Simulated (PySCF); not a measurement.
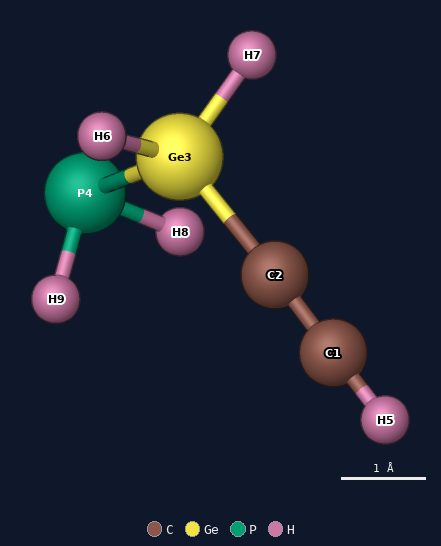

Figure 1. The structure (ball-and-stick view, seen at a tilt; atoms are numbered from 1 in the order of the input). Sticks mark near contacts.

## C2H5GeP: NMR shielding calculation

- system: C2H5GeP, SMILES C#[C][GeH2][PH2]
- method: GIAO revPBE/6-31G NMR shielding, non-relativistic, IEF-PCM acetonitrile (PySCF 2.14.0)

The geometry comes from this level: GFN2-xTB. It belongs to a series of runs on one base structure; here: solvent acetonitrile; revPBE/6-31G. Figures and captions count atoms from 1; the log counts them from 0 in places.

### The input
```
{"job": {"kind": "nmr", "xc": "revPBE", "basis": "6-31G", "solvent": "acetonitrile", "pop": true}, "charge": 0, "multiplicity": 1}
C     -1.758616    -0.697433    -1.414542
C     -1.002966    -0.608638    -0.482683
Ge     0.252068    -0.377648     0.931717
P      1.777629     1.291123     0.525542
H     -2.432764    -0.795272    -2.217974
H     -0.553809    -0.107940     2.175855
H      0.922625    -1.712821     1.126831
H      2.016509     0.842283    -0.767188
H      0.792885     2.172339     0.097262
```

The first line tells a small driver script what to run in PySCF; the rest is the geometry in Å.

Hardware: 1 CPU thread, shared host.

Launch command:
```bash
OMP_NUM_THREADS=1 python <driver script> task.json out
```

### The program's output
```
coarse grid: 36552 points
cycle   1  E = -2496.7883677690  dE = -2.895e-01  |g| = 3.525e-01  |ddm| = 3.098e+00
cycle   2  E = -2496.7671494441  dE =  2.122e-02  |g| = 4.515e-01  |ddm| = 1.103e+00
cycle   3  E = -2496.8290716958  dE = -6.192e-02  |g| = 5.559e-02  |ddm| = 6.340e-01
cycle   4  E = -2496.8292400149  dE = -1.683e-04  |g| = 4.810e-02  |ddm| = 9.020e-02
cycle   5  E = -2496.8298449140  dE = -6.049e-04  |g| = 8.858e-03  |ddm| = 4.624e-02
cycle   6  E = -2496.8298615846  dE = -1.667e-05  |g| = 1.166e-03  |ddm| = 1.009e-02
cycle   7  E = -2496.8298621349  dE = -5.504e-07  |g| = 4.053e-04  |ddm| = 2.858e-03
final grid: 74240 points
cycle   8  E = -2496.8299343204  dE = -2.680e-09  |g| = 5.642e-04  |ddm| = 2.400e-03
cycle   9  E = -2496.8299342197  dE =  1.007e-07  |g| = 7.875e-04  |ddm| = 2.121e-03
cycle  10  E = -2496.8299344274  dE = -2.078e-07  |g| = 1.782e-04  |ddm| = 1.186e-03
cycle  11  E = -2496.8299344358  dE = -8.403e-09  |g| = 6.630e-06  |ddm| = 1.556e-04
cycle  12  E = -2496.8299344358  dE = -1.137e-11  |g| = 2.051e-06  |ddm| = 1.378e-05
```

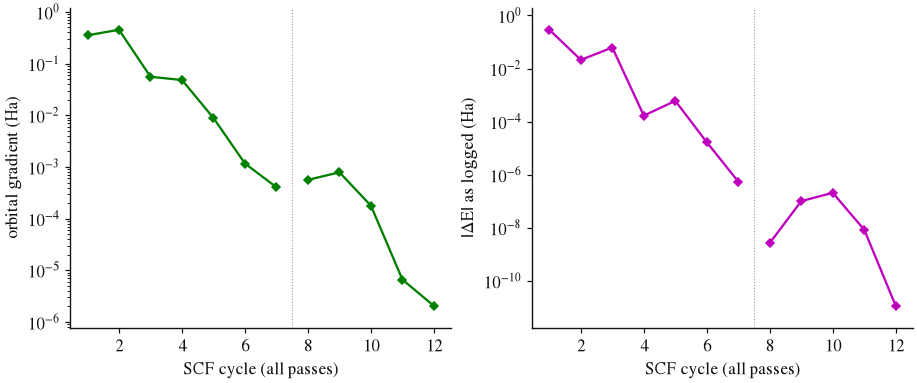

Figure 2. Convergence of the self-consistent field: orbital gradient and size of the energy change against the SCF cycle. The dotted line marks the change from a coarse to the final integration grid. The first 7 cycles use a coarse grid, the final grid takes over at cycle 8, and the field converges after 12 cycles in all.

```
converged SCF energy = -2496.8299344358

GIAO shielding tensors (ppm)
atom      isotropic    diamagn.    paramagn.     s11        s22        s33       span
  0 C      104.775     273.059    -168.284     31.670     34.194    248.460    216.791
  1 C      119.800     267.130    -147.330     30.189     39.391    289.821    259.632
  2 Ge    1818.394    2744.376    -925.981   1735.447   1849.713   1870.022    134.575
  3 P      639.076     967.849    -328.773    615.017    640.302    661.910     46.894
  4 H       30.453      30.358       0.095     25.644     25.750     39.965     14.321
  5 H       28.429      29.000      -0.571     21.445     23.732     40.110     18.665
  6 H       28.426      29.000      -0.574     21.445     23.729     40.102     18.657
  7 H       31.455      31.671      -0.217     25.771     28.800     39.794     14.023
  8 H       31.458      31.675      -0.217     25.774     28.802     39.796     14.022
```

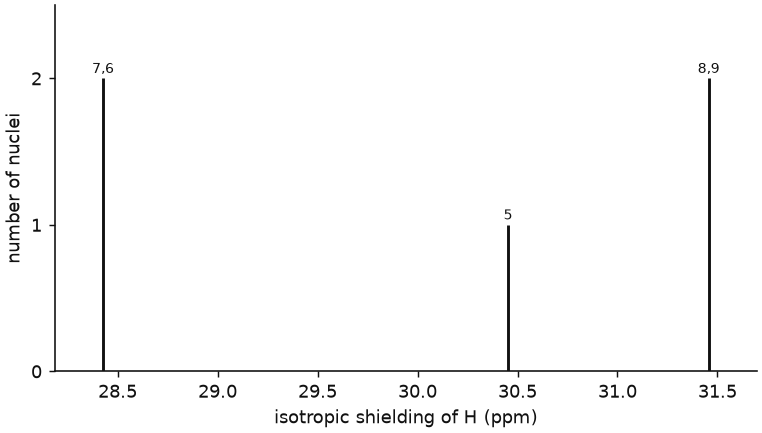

Figure 3. Isotropic shieldings of the hydrogen nuclei in this fixed geometry, labelled by atom number; shielding grows to the right, so chemical shift grows to the left. The least shielded is H7 (28.4 ppm), the most shielded H9 (31.5 ppm).

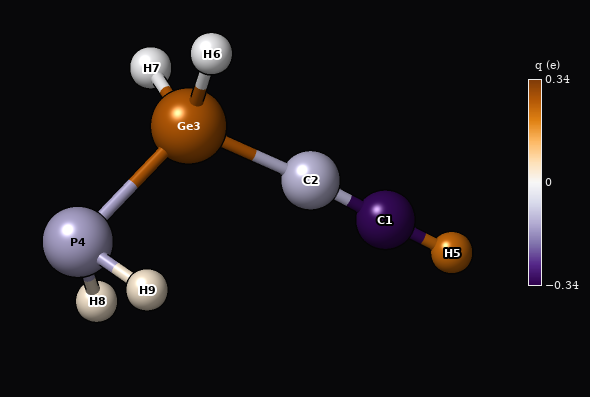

Figure 4. Mulliken charges, as the colour of each atom (ball-and-stick view, seen at a tilt; atoms are numbered from 1 in the order of the input; Mulliken charges depend strongly on the basis). By element: C −0.32 to −0.11, Ge +0.27, P −0.14 and H −0.01 to +0.25 e.

### Results in brief

- outcome: converged
- total energy: −2496.829934 hartree
- HOMO: −6.29 eV
- LUMO: −0.84 eV
- dipole moment: 1.73 D
- isotropic shielding, C: 104.8 to 119.8 ppm
- isotropic shielding, Ge: 1818.4 ppm
- isotropic shielding, P: 639.1 ppm
- isotropic shielding, H: 28.4 to 31.5 ppm
- wall time: 5.6 s
- peak memory: 0.41 GiB

Settings chosen away from the usual ones: solvent acetonitrile; revPBE/6-31G. Spin–orbit coupling is left out, which matters for the heavy atoms.

Hardware used: one thread of Arm Neoverse V1. The machine was shared with other jobs.
